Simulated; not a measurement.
# Barium, beta-Sn type under RPBE: ground state and equation of state

The plan for barium in the beta-Sn type structure: relax it, solve it on a dense k-mesh, then scale the cell to 7 volumes from 88 to 112 % of the relaxed one and try a fit of the equation of state. Spin polarisation is left out. The k-meshes are 8×8×6 for the relaxation; 14×14×9 for the dense run; 10×10×7 for the volumes.

Computed with an electronic-structure code (DFT RPBE, plane waves (420 eV) with PAW, scalar-relativistic; the PAW data stem from PBE, with regenerated cores, unless a step says otherwise).

### Step 1. The structure to begin with

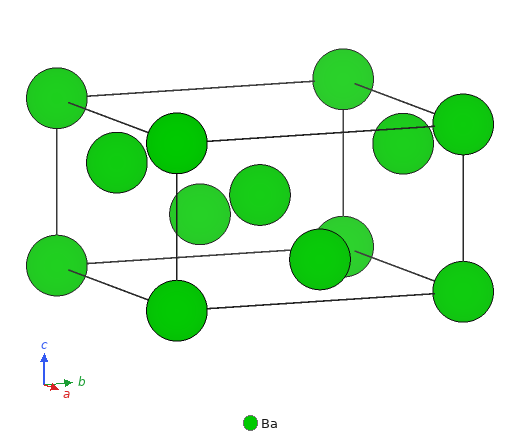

The structure, seen slightly off an axis (barium green). The conventional cell is drawn; the run uses a primitive one. Any atoms on the faces are drawn again on the opposite ones.

Structure file:

```xyz
2
Lattice="-3.9170 3.9170 2.1387 3.9170 -3.9170 2.1387 3.9170 3.9170 -2.1387" Properties=species:S:1:pos:R:3 pbc="T T T"
Ba    0.0000    0.0000    0.0000
Ba    0.0000    3.9170    1.0693
```

### Step 2. Relaxing cell and atoms

input.yaml reads:

```yaml
crystal:
  lattice:
    - [-3.9169578005, 3.9169578005, 2.1386589591]
    - [3.9169578005, -3.9169578005, 2.1386589591]
    - [3.9169578005, 3.9169578005, -2.1386589591]
  atoms:
    - { symbol: Ba, position: [0.0, 0.0, 0.0] }
    - { symbol: Ba, position: [0.75, 0.25, 0.5] }
hamiltonian:
  xc: rpbe
  pseudopotentials:
    kind: paw
    paw:
      Ba: "pseudopotentials/Ba.paw"
basis:
  ecutwfc: 420
  fft_grid_basis: typed
kpoints:
  mp_grid: { grid: [8, 8, 6], shift: [0, 0, 0] }
magnetization:
  spin_polarized: false
scf:
  occupations: { method: fermi_dirac, width: 0.1 }
relax:
  max_steps: 60
  f_tol: 0.01
  cell: {}
output:
  write_density: true
  write_potential: true
  elf: true
  volumetric_format: npy
```

Standard output, shortened:

```text
Warning: crystal.symmetry: narrowed to the stabiliser of the k-point mesh — unitary ops 16 → 4; excluded 12 operations that carry a point of the 8×8×6 mesh (shift [0, 0, 0]) off the mesh (the run samples exactly the mesh kpoints.mp_grid names, as under crystal.symmetry.detect: false, and [...]
Warning: RAYON_NUM_THREADS=2 ignored (pool sized by the plan → 2); use --threads N
[...]
Pseudopotentials: kind: paw
Pseudopotential: Ba, paw, valence charge 10, recommended cutoff 420 eV (normal), <dir>
Functional definition: RPBE
[...]
Crystal: 2 atoms, lattice volume = 131.250 Å³
Basis set: ecut = 420 eV, 2539 PW (Γ), exchange–correlation on 80×80×80 points (8 copies of the dense FFT grid, shifted against one another)
Bands: 14, of which v1, the nominal top of the filled ones, is band 10 counted from 1 (9 counted from 0)
Symmetry: 4 space group operations
k-points: 114 of 384
[...]
SCF iter   1: F=—  HF=-11918.070732 eV  |F-HF|=—  |Δ(HF+E_count)|=         —  Δρ=2.11e-3  dr2=1.37e-2  ethr=1.77e-3  ⟨swp⟩=6.3  Hψ=10496  notcnv=0
[...]
relax step   1: F+E_penalty+E_count = -11918.07123134 eV  Δ(F+E_penalty+E_count) = +0.000e0 eV  max|allowed force component| = 1.802e-4 eV/Å  Δτ_max = 0.0000 Å  P = +0.081 GPa  Ω = 131.250 Å³  (6 SCF iters, dr2 threshold 1.00e-7 eV, accepted)
[...]
relax step   3: F+E_penalty+E_count = -11918.07217331 eV  Δ(F+E_penalty+E_count) = -4.743e-4 eV  max|allowed force component| = 2.949e-4 eV/Å  Δτ_max = 0.0002 Å  P = +0.008 GPa  Ω = 132.767 Å³  energy of the carried Pulay correction = -1.532e-5 eV  (5 SCF iters, dr2 threshold 2.99e-8 eV, accepted)
[...]
relax step   4: F+E_penalty+E_count = -11918.07218816 eV  Δ(F+E_penalty+E_count) = -1.485e-5 eV  max|allowed force component| = 2.948e-4 eV/Å  Δτ_max = 0.0000 Å  P = +0.008 GPa  Ω = 132.767 Å³  stress off target by 1.54e-2 GPa  SCF on the basis re-selected at this cell (its energy is not [...]
SCF converged after 5 iterations
Free energy (F): -11918.072188 eV
[...]
E sigma→0 (E₀):  -11918.026896 eV
Entropy (-TS):   -0.090584 eV (-45.292 meV/atom)
Fermi energy:    5.492251 eV
[...]
--- Forces (eV/Å), atoms counted from 1 ---
  atom   1  Ba    -0.00029475     0.00029475     0.00000000
  atom   2  Ba     0.00029475    -0.00029475    -0.00000000
[...]
--- Stress (GPa, compression-positive) ---
        0.004890       0.000804      -0.001942
        0.000804       0.004890      -0.001942
       -0.001942      -0.001942       0.014623
  P = ⅓ Tr σ = 0.0081 GPa (0.081 kbar)
--- Band table (eV; the first three rows and the last of 114) ---
  k-point 0: bands = ["-23.6481", "-23.5675", "-9.0157", "-9.0155", "-8.6170", "-8.6111", "-8.5837", "-8.5837", "2.9291", "4.8065", "5.8909", "6.0319", "6.5816", "8.1695"]
[...]
--- Relaxed structure (3 steps of the walk, 3 accepted, 1 SCFs on fresh bases) ---
  F+E_penalty+E_count = -11918.07218816 eV   max|allowed force component| = 2.948e-4 eV/Å   (the final SCF, on the basis selected at the relaxed cell)
  cell:  # Å, volume = 132.7670 Å³
    - [-3.9449173292180024, 3.944191976859792, 2.132912410053062]
    - [3.944191976859792, -3.9449173292180024, 2.132912410053062]
    - [3.9454742791588417, 3.9454742791588417, -2.1342408942255906]
  atoms:
    - { symbol: Ba, position: [-1.66190845396888e-5, 1.66190845396888e-5, -1.426090478214797e-28] }
    - { symbol: Ba, position: [0.7500166190845398, 0.2499833809154604, 0.5000000000000001] }
```

Run time: 24 s. Hardware: 2 threads of Arm Neoverse V2, shared host; peak memory 0.52 GiB.

The walk, from the log:

| step | energy change (meV/atom) | largest force (eV/Å) | pressure (GPa) | volume (Å³/atom) |
| --- | --- | --- | --- | --- |
| 1 | 0.00 | 0.0002 | 0.08 | 65.625 |
| 2 | -0.23 | 0.0001 | 0.06 | 65.824 |
| 3 | -0.47 | 0.0003 | 0.01 | 66.384 |
| 4 | -0.48 | 0.0003 | 0.01 | 66.384 |

Steps that repeat a cell are solved on a basis chosen anew, so their changes of energy are no gain of the relaxation.

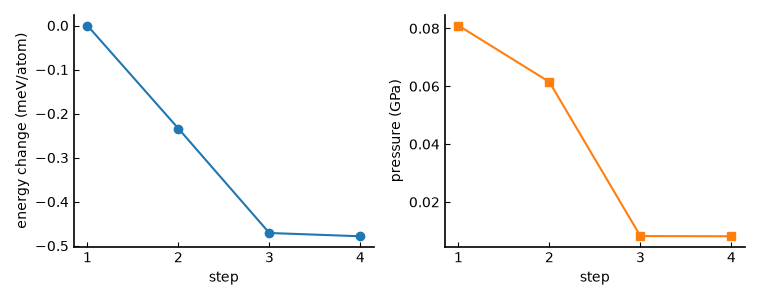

Energy and pressure over the accepted steps.

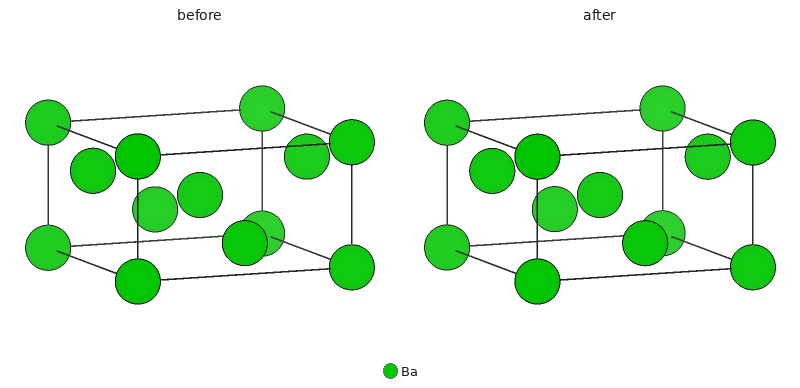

Before and after, at one scale. The cells drawn are those of the first picture.

The cell of the run, before and after:

|  | before | after | change |
| --- | --- | --- | --- |
| a (Å) | 5.938 | 5.972 | +0.6 % |
| b (Å) | 5.938 | 5.972 | +0.6 % |
| c (Å) | 5.938 | 5.974 | +0.6 % |
| α (°) | 97.45 | 97.33 | -0.1 % |
| β (°) | 97.45 | 97.33 | -0.1 % |
| γ (°) | 137.78 | 138.15 | +0.3 % |
| volume (Å³/atom) | 65.625 | 66.384 | +1.2 % |
| shortest distance (Å) | 4.060 | 4.086 | +0.6 % |
| space group (spins left aside) | I4_1/amd | I4_1/amd | same |

### Step 3. Single point on a dense mesh

input.yaml reads:

```yaml
crystal:
  lattice:
    - [-3.9449173292, 3.9441919769, 2.1329124101]
    - [3.9441919769, -3.9449173292, 2.1329124101]
    - [3.9454742792, 3.9454742792, -2.1342408942]
  atoms:
    - { symbol: Ba, position: [0.9999833809, 1.66191e-05, 1.0] }
    - { symbol: Ba, position: [0.7500166191, 0.2499833809, 0.5] }
hamiltonian:
  xc: rpbe
  pseudopotentials:
    kind: paw
    paw:
      Ba: "pseudopotentials/Ba.paw"
basis:
  ecutwfc: 420
  fft_grid_basis: typed
kpoints:
  mp_grid: { grid: [14, 14, 9], shift: [0, 0, 0] }
magnetization:
  spin_polarized: false
scf:
  occupations: { method: fermi_dirac, width: 0.1 }
output:
  write_density: true
  write_potential: true
  elf: true
  volumetric_format: npy
```

Standard output, shortened:

```text
Warning: RAYON_NUM_THREADS=2 ignored (pool sized by the plan → 2); use --threads N
[...]
Pseudopotentials: kind: paw
Pseudopotential: Ba, paw, valence charge 10, recommended cutoff 420 eV (normal), <dir>
Functional definition: RPBE
[...]
Crystal: 2 atoms, lattice volume = 132.767 Å³
Basis set: ecut = 420 eV, 2579 PW (Γ)
Bands: 14, of which v1, the nominal top of the filled ones, is band 10 counted from 1 (9 counted from 0)
Symmetry: 4 space group operations
Space group: C2/c (ITA 15), of the structure as read, at distance tolerance 5.1e-5 Å
k-points: 477 of 1764
[...]
SCF iter   1: F=—  HF=-11918.071853 eV  |F-HF|=—  |Δ(HF+E_count)|=         —  Δρ=2.08e-3  dr2=1.32e-2  ethr=1.77e-3  ⟨swp⟩=6.3  Hψ=44126  notcnv=0
[...]
SCF iter   6: F=-11918.072592 eV  HF=-11918.072592 eV  |F-HF|=2.88e-8  |Δ(HF+E_count)|=   8.69e-7  Δρ=6.27e-6  dr2=4.33e-8  ethr=5.00e-10  ⟨swp⟩=5.0  Hψ=31855  notcnv=0
[...]
SCF converged after 6 iterations
Free energy (F): -11918.072592 eV
[...]
E sigma→0 (E₀):  -11918.027461 eV
Entropy (-TS):   -0.090262 eV (-45.131 meV/atom)
Fermi energy:    5.490065 eV
[...]
--- Band table (eV; the first three rows and the last of 477) ---
  k-point 0: bands = ["-23.6478", "-23.5672", "-9.0155", "-9.0154", "-8.6166", "-8.6107", "-8.5835", "-8.5835", "2.9291", "4.8064", "5.8911", "6.0319", "6.5818", "8.1697"]
[...]
```

Wall time 24 s (2 threads of Arm Neoverse V2, shared host); peak memory 0.92 GiB.

Axes a, b and c in the maps are those of this run's conventional cell (a, b, c = 7.890, 7.890, 4.266 Å).

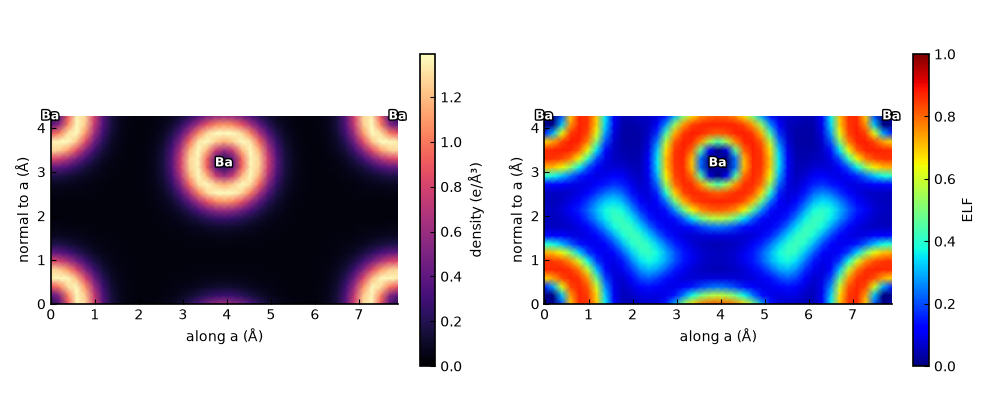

Density (left) and ELF (right) in a lattice plane of the grid's cell (edges 7.89 and 4.27 Å, at 0.000 of the third edge), which holds Ba. Only atoms in the plane are labelled. Both are smooth fields of the valence electrons: close to the nuclei they are not physical.

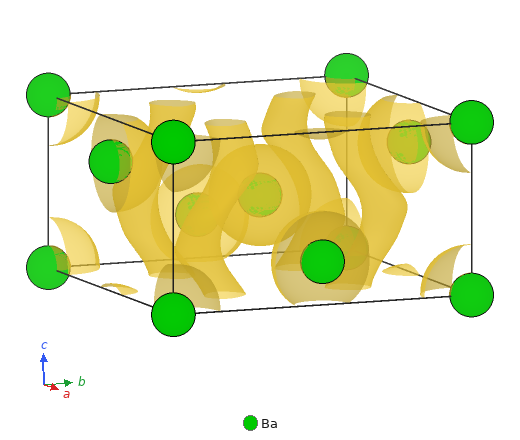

Surface of ELF = 0.60, drawn in one cell.

Outside the cores ELF peaks at 0.66 between the atoms, 3.0 Å from Ba.

### Step 4. Equation of state: 88 %

input.yaml reads:

```yaml
crystal:
  lattice:
    - [-3.7803510451, 3.7796559516, 2.043935775]
    - [3.7796559516, -3.7803510451, 2.043935775]
    - [3.7808847613, 3.7808847613, -2.0452088401]
  atoms:
    - { symbol: Ba, position: [0.9999833809, 1.66191e-05, 1.0] }
    - { symbol: Ba, position: [0.7500166191, 0.2499833809, 0.5] }
hamiltonian:
  xc: rpbe
  pseudopotentials:
    kind: paw
    paw:
      Ba: "pseudopotentials/Ba.paw"
basis:
  ecutwfc: 420
  fft_grid_basis: typed
kpoints:
  mp_grid: { grid: [10, 10, 7], shift: [0, 0, 0] }
magnetization:
  spin_polarized: false
scf:
  occupations: { method: fermi_dirac, width: 0.1 }
  lower_state_search: "off"
output:
  stress: true
```

Standard output, shortened:

```text
Warning: RAYON_NUM_THREADS=2 ignored (pool sized by the plan → 2); use --threads N
[...]
Pseudopotentials: kind: paw
Pseudopotential: Ba, paw, valence charge 10, recommended cutoff 420 eV (normal), <dir>
Functional definition: RPBE
[...]
Crystal: 2 atoms, lattice volume = 116.835 Å³
Basis set: ecut = 420 eV, 2303 PW (Γ)
Bands: 14, of which v1, the nominal top of the filled ones, is band 10 counted from 1 (9 counted from 0)
Symmetry: 4 space group operations
Space group: C2/c (ITA 15), of the structure as read, at distance tolerance 4.9e-5 Å
k-points: 196 of 700
[...]
SCF iter   1: F=—  HF=-11918.025537 eV  |F-HF|=—  |Δ(HF+E_count)|=         —  Δρ=2.25e-3  dr2=1.41e-2  ethr=1.77e-3  ⟨swp⟩=6.3  Hψ=17894  notcnv=0
[...]
SCF iter   6: F=-11918.025340 eV  HF=-11918.025340 eV  |F-HF|=4.69e-8  |Δ(HF+E_count)|=   1.24e-6  Δρ=5.93e-6  dr2=3.45e-8  ethr=5.00e-10  ⟨swp⟩=5.1  Hψ=11891  notcnv=0
[...]
SCF converged after 6 iterations
Free energy (F): -11918.025340 eV
[...]
E sigma→0 (E₀):  -11917.988116 eV
Entropy (-TS):   -0.074448 eV (-37.224 meV/atom)
Fermi energy:    6.451714 eV
[...]
--- Stress (GPa, compression-positive) ---
        1.005022       0.000342       0.000579
        0.000342       1.005022       0.000579
        0.000579       0.000579       1.079807
  P = ⅓ Tr σ = 1.0300 GPa (10.300 kbar)
```

Wall time 6.8 s (2 threads of Arm Neoverse V2, shared host); peak memory 0.55 GiB.

### Step 5. Equation of state: 92 %

input.yaml, as its differences from that of step 4:

```diff
@@ -2,5 +2,5 @@
   lattice:
-    - [-3.7803510451, 3.7796559516, 2.043935775]
-    - [3.7796559516, -3.7803510451, 2.043935775]
-    - [3.7808847613, 3.7808847613, -2.0452088401]
+    - [-3.8367825148, 3.8360770452, 2.0744467773]
+    - [3.8360770452, -3.8367825148, 2.0744467773]
+    - [3.837324198, 3.837324198, -2.0757388462]
   atoms:
@@ -26 +26,5 @@
   stress: true
+  write_density: true
+  write_potential: true
+  elf: true
+  volumetric_format: npy
```

Standard output, shortened:

```text
Warning: RAYON_NUM_THREADS=2 ignored (pool sized by the plan → 2); use --threads N
[...]
Pseudopotentials: kind: paw
Pseudopotential: Ba, paw, valence charge 10, recommended cutoff 420 eV (normal), <dir>
Functional definition: RPBE
[...]
Crystal: 2 atoms, lattice volume = 122.146 Å³
Basis set: ecut = 420 eV, 2403 PW (Γ)
Bands: 14, of which v1, the nominal top of the filled ones, is band 10 counted from 1 (9 counted from 0)
Symmetry: 4 space group operations
Space group: C2/c (ITA 15), of the structure as read, at distance tolerance 5.0e-5 Å
k-points: 196 of 700
[...]
SCF iter   1: F=—  HF=-11918.052619 eV  |F-HF|=—  |Δ(HF+E_count)|=         —  Δρ=2.14e-3  dr2=1.35e-2  ethr=1.77e-3  ⟨swp⟩=6.2  Hψ=17911  notcnv=0
[...]
SCF iter   6: F=-11918.052622 eV  HF=-11918.052622 eV  |F-HF|=4.27e-8  |Δ(HF+E_count)|=   1.12e-6  Δρ=5.50e-6  dr2=3.32e-8  ethr=5.00e-10  ⟨swp⟩=11.0  Hψ=25550  notcnv=0
[...]
SCF converged after 6 iterations
Free energy (F): -11918.052622 eV
[...]
E sigma→0 (E₀):  -11918.012976 eV
Entropy (-TS):   -0.079292 eV (-39.646 meV/atom)
Fermi energy:    6.102280 eV
[...]
--- Stress (GPa, compression-positive) ---
        0.612120       0.000560       0.000058
        0.000560       0.612120       0.000058
        0.000058       0.000058       0.660742
  P = ⅓ Tr σ = 0.6283 GPa (6.283 kbar)
--- Band table (eV; the first three rows and the last of 196) ---
  k-point 0: bands = ["-22.9098", "-22.7970", "-8.3353", "-8.3351", "-7.8277", "-7.8206", "-7.7860", "-7.7860", "3.5168", "5.2931", "6.5269", "6.6418", "7.2271", "8.9199"]
[...]
```

It took 11 s on 2 threads of Arm Neoverse V2, shared host; peak memory 0.56 GiB.

(Part 1 of 2 ends here.)
